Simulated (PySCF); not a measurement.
## Run report: C₄H₁₁ClFO₃Si (charge −1), geometry relaxation

System: C₄H₁₁ClFO₃Si, charge −1.
Method: PBE0-D3(BJ)/ma-def2-SVP geometry optimisation, gas phase (PySCF 2.14.0).

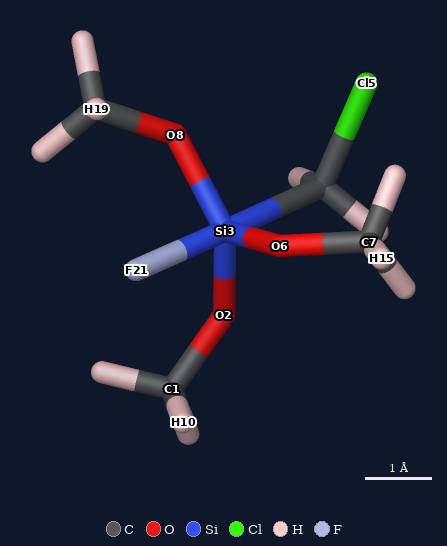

Figure 1. The starting structure (stick view, seen at a tilt; atoms are numbered from 1 in the order of the input). Bond lengths as drawn: C–Cl 1.77 Å, C–H 1.09 to 1.10 Å, C–O 1.38 to 1.39 Å, C–Si 2.00 Å, F–Si 1.72 Å and O–Si 1.67 to 1.69 Å.

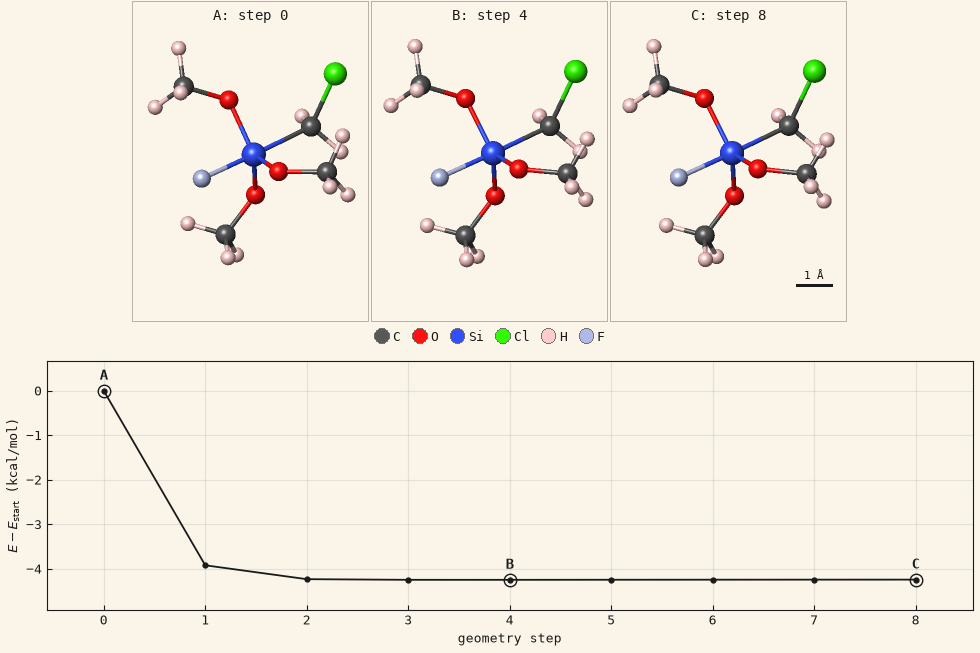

Figure 2. Frames of the relaxation (ball-and-stick view, seen at a tilt) above the curves, on which the letters mark them (steps are counted from 0).

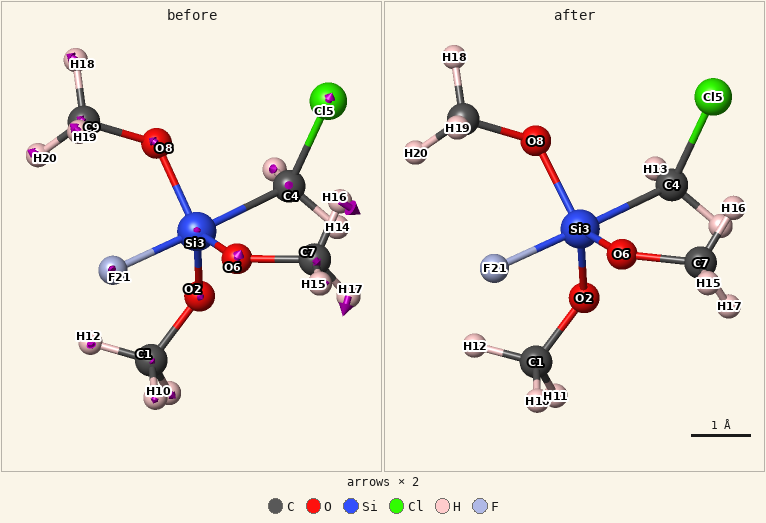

Figure 3. Before (left) and after (right) the relaxation, at one scale (ball-and-stick view, seen at a tilt). The pink arrows give the displacements, magnified 2 times. The energy falls by 4.24 kcal/mol in 8 geometry steps. The largest force component goes from 0.93 to 0.0034 eV/Å. The largest move after the best rigid fit is that of H16, 0.24 Å. Largest moves by element: H 0.24 Å, O 0.10 Å, Cl 0.09 Å, C 0.08 Å, F 0.06 Å, Si 0.04 Å. Distances before and after: C4–Cl5 1.768 → 1.823 Å, Si3–O6 1.672 → 1.712 Å, O2–Si3 1.685 → 1.724 Å, Si3–C4 1.998 → 1.964 Å. Among the angles that change: Si3–C4–H13 110.7° → 108.0°, O6–Si3–F21 85.2° → 87.9°, O8–Si3–F21 92.0° → 90.0°. (Atoms are counted from 1 in the order of the input.)

These pictures come from the run below.

## Input file
```
{"job": {"xc": "PBE0", "basis": "ma-def2-SVP", "d3": "d3bj", "grid": 1, "kind": "geom"}, "charge": -1, "multiplicity": 1}
C     -2.027642    -1.023273    -1.633823
O     -1.127371    -1.119012    -0.580577
Si     0.026344     0.045353    -0.188520
C      0.397750    -1.165484     1.356498
Cl     1.710148    -0.669053     2.432418
O     -0.517528     1.404363     0.619044
C     -0.809392     1.535747     1.963613
O      1.651692    -0.107456    -0.562619
C      2.306358     0.516369    -1.615045
H     -2.632408    -0.115232    -1.555051
H     -2.684666    -1.899691    -1.601706
H     -1.509578    -0.998778    -2.597440
H      0.685758    -2.156219     1.008210
H     -0.472655    -1.283611     2.001658
H     -1.185153     2.552037     2.127940
H      0.073470     1.383892     2.592321
H     -1.582280     0.823754     2.279105
H      3.366334     0.245838    -1.563183
H      2.207029     1.603731    -1.554147
H      1.899086     0.194984    -2.579180
F     -0.280593     0.946328    -1.615723
```

The first line tells a small driver script what to run in PySCF; the rest is the geometry in Å.

Launch command:
```bash
OMP_NUM_THREADS=1 python <driver script> task.json out
```

## What the program printed
```
step   0  E = -1233.08835054  max force = 0.018076
step   1  E = -1233.09459709  max force = 0.005840
step   2  E = -1233.09509371  max force = 0.001228
step   3  E = -1233.09511688  max force = 0.000352
step   4  E = -1233.09511730  max force = 0.000523
step   5  E = -1233.09511445  max force = 0.000286
step   6  E = -1233.09511244  max force = 0.000108
step   7  E = -1233.09511080  max force = 0.000082
step   8  E = -1233.09510992  max force = 0.000066
optimisation converged
```

## Trajectory as extended XYZ (Å, eV, eV/Å), 9 frames, from step=0 to step=8
```
21
Properties=species:S:1:pos:R:3:forces:R:3 step=0 energy=-33554.04310
C    -2.0276   -1.0233   -1.6338    0.2955  -0.1006   0.3316
O    -1.1274   -1.1190   -0.5806   -0.5565  -0.4537  -0.3335
Si    0.0263    0.0454   -0.1885    0.2528  -0.5939   0.6987
C     0.3977   -1.1655    1.3565   -0.6092   0.4739  -0.4984
Cl    1.7102   -0.6691    2.4324    0.9295   0.2849   0.7958
O    -0.5175    1.4044    0.6190   -0.2286   0.6530   0.6346
C    -0.8094    1.5357    1.9636    0.1254  -0.0185  -0.3854
O     1.6517   -0.1075   -0.5626    0.7433  -0.0422  -0.3918
C     2.3064    0.5164   -1.6151   -0.2244  -0.2588   0.3508
H    -2.6324   -0.1152   -1.5551   -0.3123   0.2776  -0.1088
H    -2.6847   -1.8997   -1.6017   -0.2667  -0.2369  -0.0704
H    -1.5096   -0.9988   -2.5974    0.0228   0.0106  -0.3992
H     0.6858   -2.1562    1.0082   -0.0273  -0.2545  -0.3054
H    -0.4727   -1.2836    2.0017   -0.3494  -0.1219   0.1809
H    -1.1851    2.5520    2.1279   -0.1700   0.2737   0.1780
H     0.0735    1.3839    2.5923    0.2003  -0.0317   0.3086
H    -1.5823    0.8237    2.2791   -0.2850  -0.1624   0.2528
H     3.3663    0.2458   -1.5632    0.3655  -0.0206  -0.0573
H     2.2070    1.6037   -1.5541    0.0752   0.4128  -0.1106
H     1.8991    0.1950   -2.5792   -0.0061  -0.0028  -0.4065
F    -0.2806    0.9463   -1.6157    0.0251  -0.0879  -0.6646
21
Properties=species:S:1:pos:R:3:forces:R:3 step=1 energy=-33554.21308
C    -2.0420   -1.0623   -1.6330   -0.0871   0.0015  -0.0899
O    -1.1386   -1.1498   -0.5862    0.2171   0.0926   0.2590
Si    0.0601    0.0282   -0.1582   -0.0783   0.1556  -0.3003
C     0.4115   -1.1049    1.3976    0.1242  -0.1257  -0.0029
Cl    1.7758   -0.6361    2.5259   -0.1291  -0.0147  -0.1403
O    -0.5068    1.4175    0.6824    0.0735  -0.1154  -0.2467
C    -0.8487    1.5218    2.0171   -0.0167   0.0362   0.1103
O     1.7119   -0.1204   -0.6110   -0.1811  -0.0499   0.2422
C     2.3593    0.5209   -1.6520    0.0759   0.0424  -0.1158
H    -2.6748   -0.1533   -1.5799    0.0415  -0.0508   0.0108
H    -2.7126   -1.9450   -1.5992    0.0286   0.0389   0.0032
H    -1.5507   -1.0459   -2.6257   -0.0042  -0.0040   0.0602
H     0.6906   -2.0970    1.0191    0.0255  -0.0332   0.0291
H    -0.4639   -1.2352    2.0475   -0.0268   0.0098   0.0108
H    -1.2355    2.5434    2.2052    0.0122  -0.0480  -0.0025
H     0.0061    1.3568    2.7009   -0.0301   0.0004  -0.0277
H    -1.6507    0.8145    2.3202    0.0243   0.0279  -0.0443
H     3.4365    0.2619   -1.6094   -0.0530   0.0194   0.0005
H     2.2739    1.6247   -1.5995   -0.0025  -0.0588   0.0173
H     1.9760    0.2221   -2.6483    0.0021   0.0033   0.0597
F    -0.2484    0.8711   -1.6456   -0.0159   0.0726   0.1672
21
Properties=species:S:1:pos:R:3:forces:R:3 step=2 energy=-33554.22659
C    -2.0577   -1.0564   -1.6131    0.0016   0.0131   0.0039
O    -1.1503   -1.1275   -0.5647   -0.0017   0.0228  -0.0427
Si    0.0586    0.0397   -0.1727    0.0033   0.0241   0.0631
C     0.4137   -1.1295    1.3674    0.0055   0.0087   0.0198
Cl    1.7706   -0.6586    2.4939   -0.0252  -0.0032  -0.0148
O    -0.4913    1.4282    0.6670    0.0251  -0.0350  -0.0331
C    -0.8505    1.5208    2.0003    0.0080  -0.0050   0.0126
O     1.7118   -0.1051   -0.5952   -0.0263   0.0031  -0.0239
C     2.3691    0.5308   -1.6372   -0.0050   0.0088  -0.0073
H    -2.6915   -0.1496   -1.5661    0.0082  -0.0144   0.0012
H    -2.7237   -1.9399   -1.5689    0.0083   0.0061   0.0044
H    -1.5651   -1.0476   -2.6035   -0.0015  -0.0052   0.0087
H     0.7002   -2.1178    0.9821    0.0022   0.0133  -0.0009
H    -0.4628   -1.2699    2.0165    0.0094   0.0056  -0.0089
H    -1.2327    2.5412    2.1957    0.0035  -0.0094  -0.0037
H    -0.0057    1.3404    2.6909   -0.0074  -0.0058  -0.0034
H    -1.6603    0.8149    2.2796    0.0003   0.0061  -0.0148
H     3.4437    0.2691   -1.5886   -0.0105   0.0001   0.0040
H     2.2855    1.6333   -1.5848    0.0019  -0.0135   0.0034
H     1.9865    0.2298   -2.6311    0.0031   0.0002   0.0090
F    -0.2484    0.8891   -1.6491   -0.0028  -0.0204   0.0235
21
Properties=species:S:1:pos:R:3:forces:R:3 step=3 energy=-33554.22723
C    -2.0503   -1.0519   -1.6153    0.0054  -0.0010   0.0091
O    -1.1456   -1.1218   -0.5652   -0.0112  -0.0003  -0.0041
Si    0.0618    0.0434   -0.1678    0.0029  -0.0141   0.0027
C     0.4152   -1.1250    1.3715   -0.0013   0.0007   0.0030
Cl    1.7677   -0.6510    2.4989    0.0000   0.0047   0.0035
O    -0.4798    1.4317    0.6720    0.0014   0.0116   0.0181
C    -0.8568    1.5164    2.0011    0.0064  -0.0021  -0.0068
O     1.7104   -0.1102   -0.5987    0.0075  -0.0006  -0.0080
C     2.3662    0.5258   -1.6413   -0.0019  -0.0042   0.0065
H    -2.6831   -0.1451   -1.5716   -0.0014   0.0025  -0.0022
H    -2.7168   -1.9346   -1.5695   -0.0010  -0.0013  -0.0010
H    -1.5555   -1.0469   -2.6042    0.0009  -0.0019  -0.0035
H     0.7049   -2.1120    0.9862   -0.0006   0.0030  -0.0030
H    -0.4625   -1.2667    2.0181    0.0000  -0.0010  -0.0005
H    -1.2309    2.5386    2.2001    0.0000   0.0028   0.0006
H    -0.0243    1.3206    2.7017   -0.0004  -0.0060   0.0049
H    -1.6781    0.8168    2.2605   -0.0084   0.0004  -0.0040
H     3.4400    0.2625   -1.5943    0.0024  -0.0012  -0.0009
H     2.2840    1.6277   -1.5873    0.0008   0.0042  -0.0008
H     1.9812    0.2256   -2.6342   -0.0005  -0.0003  -0.0040
F    -0.2472    0.8960   -1.6415   -0.0010   0.0043  -0.0094
21
Properties=species:S:1:pos:R:3:forces:R:3 step=4 energy=-33554.22724
C    -2.0429   -1.0443   -1.6153   -0.0026  -0.0045   0.0016
O    -1.1439   -1.1109   -0.5608   -0.0069  -0.0083   0.0145
Si    0.0677    0.0488   -0.1631    0.0017  -0.0142  -0.0196
C     0.4205   -1.1204    1.3747   -0.0023  -0.0045  -0.0098
Cl    1.7681   -0.6408    2.5042    0.0097   0.0082   0.0099
O    -0.4628    1.4379    0.6814   -0.0095   0.0232   0.0269
C    -0.8728    1.5081    2.0017    0.0021   0.0007  -0.0091
O     1.7125   -0.1151   -0.6024    0.0174  -0.0038   0.0041
C     2.3678    0.5190   -1.6462    0.0027  -0.0036   0.0046
H    -2.6736   -0.1358   -1.5800   -0.0024   0.0076  -0.0034
H    -2.7120   -1.9250   -1.5677   -0.0041  -0.0034  -0.0028
H    -1.5435   -1.0469   -2.6019    0.0022   0.0001  -0.0055
H     0.7158   -2.1049    0.9878   -0.0012  -0.0057  -0.0009
H    -0.4581   -1.2665    2.0186   -0.0044  -0.0038   0.0037
H    -1.2306    2.5344    2.2086    0.0006   0.0057   0.0034
H    -0.0637    1.2829    2.7206    0.0021  -0.0045   0.0060
H    -1.7156    0.8220    2.2258   -0.0088  -0.0008  -0.0003
H     3.4407    0.2515   -1.6020    0.0061  -0.0020  -0.0024
H     2.2901    1.6210   -1.5914    0.0004   0.0075  -0.0023
H     1.9794    0.2206   -2.6383   -0.0017  -0.0002  -0.0050
F    -0.2415    0.9067   -1.6341   -0.0012   0.0062  -0.0135
21
Properties=species:S:1:pos:R:3:forces:R:3 step=5 energy=-33554.22716
C    -2.0410   -1.0393   -1.6163    0.0003  -0.0043  -0.0030
O    -1.1445   -1.1059   -0.5597   -0.0030  -0.0041   0.0135
Si    0.0703    0.0510   -0.1618   -0.0027  -0.0066  -0.0147
C     0.4221   -1.1194    1.3752    0.0007  -0.0029  -0.0075
Cl    1.7684   -0.6368    2.5055    0.0054   0.0034   0.0062
O    -0.4584    1.4400    0.6856    0.0011   0.0106   0.0113
C    -0.8811    1.5037    2.0021   -0.0101  -0.0009  -0.0049
O     1.7151   -0.1165   -0.6020    0.0078   0.0000   0.0049
C     2.3715    0.5156   -1.6465    0.0010  -0.0019   0.0009
H    -2.6682   -0.1282   -1.5859   -0.0005   0.0055  -0.0015
H    -2.7135   -1.9174   -1.5676   -0.0027  -0.0011  -0.0014
H    -1.5393   -1.0473   -2.6020    0.0005   0.0004  -0.0022
H     0.7189   -2.1035    0.9885    0.0006  -0.0045   0.0004
H    -0.4567   -1.2665    2.0187   -0.0031  -0.0025   0.0016
H    -1.2263    2.5331    2.2153    0.0030   0.0031   0.0026
H    -0.0838    1.2597    2.7281    0.0021  -0.0025   0.0018
H    -1.7370    0.8281    2.2096   -0.0029   0.0021   0.0010
H     3.4437    0.2448   -1.6035    0.0029  -0.0014  -0.0010
H     2.2972    1.6180   -1.5919    0.0007   0.0029  -0.0009
H     1.9813    0.2184   -2.6383   -0.0008   0.0002  -0.0017
F    -0.2371    0.9109   -1.6322   -0.0001   0.0042  -0.0056
21
Properties=species:S:1:pos:R:3:forces:R:3 step=6 energy=-33554.22710
C    -2.0405   -1.0362   -1.6174    0.0003  -0.0009  -0.0026
O    -1.1456   -1.1038   -0.5593   -0.0014   0.0011   0.0055
Si    0.0713    0.0513   -0.1617   -0.0003  -0.0004  -0.0038
C     0.4224   -1.1201    1.3750    0.0007  -0.0007  -0.0025
Cl    1.7682   -0.6365    2.5062   -0.0011   0.0000   0.0011
O    -0.4569    1.4406    0.6870    0.0042  -0.0004   0.0015
C    -0.8859    1.5020    2.0015   -0.0047  -0.0016  -0.0017
O     1.7168   -0.1173   -0.6008    0.0007   0.0037   0.0018
C     2.3745    0.5139   -1.6450   -0.0004  -0.0020  -0.0014
H    -2.6644   -0.1225   -1.5899    0.0015   0.0011  -0.0008
H    -2.7164   -1.9117   -1.5679   -0.0006   0.0010   0.0000
H    -1.5375   -1.0481   -2.6024    0.0001  -0.0002  -0.0002
H     0.7197   -2.1044    0.9887    0.0012  -0.0002   0.0008
H    -0.4566   -1.2675    2.0183   -0.0005  -0.0010  -0.0005
H    -1.2228    2.5336    2.2180    0.0030   0.0009   0.0009
H    -0.0943    1.2479    2.7307   -0.0011  -0.0015  -0.0005
H    -1.7488    0.8332    2.2015   -0.0017   0.0019  -0.0002
H     3.4463    0.2413   -1.6020   -0.0001  -0.0007   0.0002
H     2.3021    1.6166   -1.5904    0.0007  -0.0004   0.0007
H     1.9839    0.2176   -2.6371    0.0001   0.0006   0.0006
F    -0.2340    0.9122   -1.6321   -0.0008  -0.0004   0.0011
21
Properties=species:S:1:pos:R:3:forces:R:3 step=7 energy=-33554.22706
C    -2.0399   -1.0345   -1.6182    0.0010  -0.0004  -0.0014
O    -1.1460   -1.1026   -0.5592   -0.0016   0.0013   0.0023
Si    0.0719    0.0515   -0.1615   -0.0004  -0.0006  -0.0005
C     0.4220   -1.1206    1.3750    0.0013  -0.0002  -0.0007
Cl    1.7672   -0.6369    2.5071   -0.0017  -0.0005   0.0006
O    -0.4558    1.4408    0.6875    0.0041  -0.0008   0.0005
C    -0.8879    1.5014    2.0010   -0.0042  -0.0012  -0.0011
O     1.7175   -0.1178   -0.5998   -0.0004   0.0035   0.0009
C     2.3759    0.5131   -1.6439   -0.0003  -0.0015  -0.0013
H    -2.6618   -0.1195   -1.5925    0.0013   0.0007  -0.0008
H    -2.7176   -1.9086   -1.5684   -0.0004   0.0010   0.0001
H    -1.5360   -1.0487   -2.6027    0.0001  -0.0005   0.0000
H     0.7195   -2.1049    0.9889    0.0011   0.0005   0.0004
H    -0.4574   -1.2680    2.0179   -0.0006  -0.0008  -0.0009
H    -1.2206    2.5341    2.2189    0.0025   0.0004   0.0006
H    -0.0995    1.2422    2.7317   -0.0008  -0.0016  -0.0003
H    -1.7545    0.8361    2.1973   -0.0011   0.0019  -0.0007
H     3.4474    0.2396   -1.6009   -0.0002  -0.0006   0.0003
H     2.3044    1.6158   -1.5891    0.0009  -0.0006   0.0008
H     1.9851    0.2174   -2.6361    0.0001   0.0004   0.0005
F    -0.2324    0.9126   -1.6318   -0.0006  -0.0004   0.0006
21
Properties=species:S:1:pos:R:3:forces:R:3 step=8 energy=-33554.22704
C    -2.0395   -1.0337   -1.6189    0.0008  -0.0003  -0.0011
O    -1.1462   -1.1021   -0.5592   -0.0014   0.0011   0.0017
Si    0.0721    0.0515   -0.1613   -0.0002  -0.0009   0.0000
C     0.4216   -1.1209    1.3750    0.0010   0.0000  -0.0003
Cl    1.7663   -0.6375    2.5078   -0.0014  -0.0002   0.0006
O    -0.4551    1.4409    0.6877    0.0034  -0.0002   0.0008
C    -0.8888    1.5012    2.0007   -0.0032  -0.0009  -0.0008
O     1.7178   -0.1181   -0.5992    0.0000   0.0030   0.0005
C     2.3765    0.5127   -1.6432   -0.0002  -0.0014  -0.0009
H    -2.6603   -0.1180   -1.5941    0.0010   0.0007  -0.0009
H    -2.7182   -1.9070   -1.5687   -0.0005   0.0009   0.0001
H    -1.5350   -1.0492   -2.6031    0.0001  -0.0007  -0.0002
H     0.7192   -2.1052    0.9890    0.0010   0.0004   0.0001
H    -0.4581   -1.2683    2.0175   -0.0007  -0.0009  -0.0009
H    -1.2193    2.5345    2.2192    0.0021   0.0004   0.0005
H    -0.1019    1.2396    2.7322   -0.0008  -0.0016  -0.0002
H    -1.7572    0.8377    2.1952   -0.0012   0.0017  -0.0008
H     3.4479    0.2387   -1.6001    0.0000  -0.0007   0.0003
H     2.3055    1.6155   -1.5881    0.0009  -0.0004   0.0007
H     1.9857    0.2174   -2.6354    0.0000   0.0003   0.0003
F    -0.2315    0.9128   -1.6317   -0.0008  -0.0004   0.0004
```

## Results in brief

- outcome: converged
- total energy: −1233.095110 hartree
- point group: C1
- hardware: 1 CPU thread, shared host
- wall time: 3.3 min
- peak memory: 1.6 GiB

Hardware: one thread of Intel Xeon 6975P-C. The machine was shared with other jobs.
